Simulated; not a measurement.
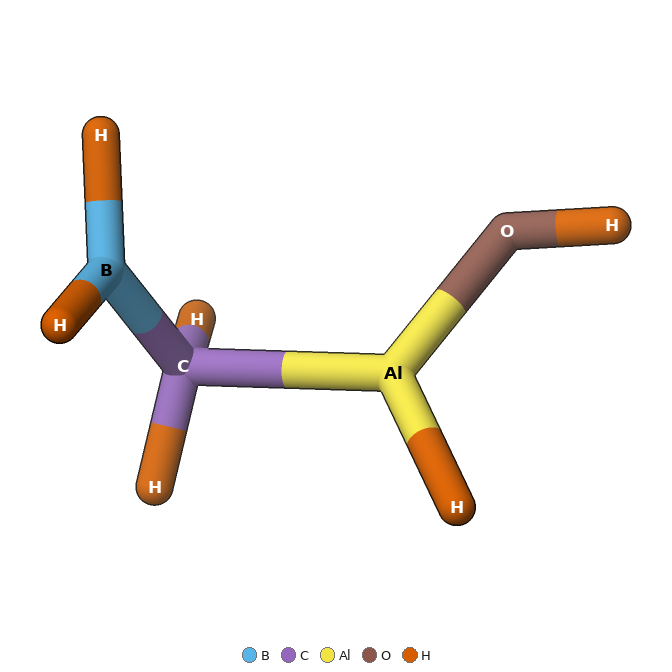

The structure as it stands in the input.

Input:

```yaml
crystal:
  periodic: [false, false, false]
  atoms:
    - {symbol: B, position_ang: [-1.394112, 0.683901, -0.539634]}
    - {symbol: C, position_ang: [-0.813935, -0.669113, -0.207340]}
    - {symbol: Al, position_ang: [0.885941, -0.185914, 0.669850]}
    - {symbol: O, position_ang: [2.218123, 0.022580, -0.354049]}
    - {symbol: H, position_ang: [-1.150022, 1.217716, -1.585115]}
    - {symbol: H, position_ang: [-2.030985, 1.292123, 0.277815]}
    - {symbol: H, position_ang: [-0.478484, -1.293806, -1.040216]}
    - {symbol: H, position_ang: [-1.305069, -1.241905, 0.586087]}
    - {symbol: H, position_ang: [1.049201, -0.087069, 2.239768]}
    - {symbol: H, position_ang: [3.102343, 0.210287, -0.044166]}
basis:
  gaussian: {orbitals: def2-SVP}
hamiltonian: {xc: {name: PBE}, dispersion: d3bj}
md: {timestep: 1 fs, n_steps: 50, ensemble: nve, temperature: 300, initial_velocities: maxwell_boltzmann, seed: 655}
```

It was started with:

```sh
dft run in.yaml --threads 2 --pin off --events-out ev --progress --plain --max-ram 4352MiB
```

What the program printed (its end):

```
mean field -10441.89894049 eV, -383.7327082897 hartree, gradient 2.6e-5 eV, S^2 0.000000; 1 other end points of the search recorded, 0 dependent functions left out
the calculation of the forces begins
reference -10441.89898227 eV, -383.7327098252 hartree; 19, 19 occupied and 71, 71 virtual orbitals, 996 factors
md step    50: t =    50.00 fs  T =    90.0 K  F+E_penalty+E_count = -10442.06923280 eV  E_kin = 0.093116 eV  conserved = -10441.97611727 eV  (28 SCF iters, 3 dispersion substeps)
Total energy: -10442.06927458 eV, -383.7389679522 hartree
Atom 0 at    -1.320199     0.629085    -0.299084 Å, force    -0.508211     0.976230    -0.409712 eV/Å
Atom 1 at    -0.718084    -0.753683    -0.348212 Å, force    -1.510709    -0.630195     0.678835 eV/Å
Atom 2 at     0.795434    -0.024526     0.591128 Å, force     0.615152     0.037311     1.404308 eV/Å
Atom 3 at     2.221921    -0.156241    -0.307841 Å, force     0.021649    -0.066931    -0.691037 eV/Å
Atom 4 at    -1.071509     1.490264    -1.221230 Å, force    -0.243871    -0.863676     0.745107 eV/Å
Atom 5 at    -1.905735     1.085886     0.728947 Å, force     0.510087    -0.416973    -0.642693 eV/Å
Atom 6 at    -0.340793    -1.217669    -1.263748 Å, force     0.254516     0.001784    -0.364377 eV/Å
Atom 7 at    -0.990821    -1.529789     0.455205 Å, force     0.081639     0.718012    -0.695680 eV/Å
Atom 8 at     0.855740     0.246944     2.182394 Å, force    -0.021242     0.064719    -0.269016 eV/Å
Atom 9 at     3.067664     0.135580     0.025248 Å, force     0.800989     0.179720     0.244265 eV/Å
Dipole moment:     0.314260    -0.127911     0.118830 e Å
```

The calculation finished and met its thresholds.

The run behind this (10 atoms in its input) took 57 s of wall time on 2 threads of Arm Neoverse V2. The host was shared, and the program was a development build.
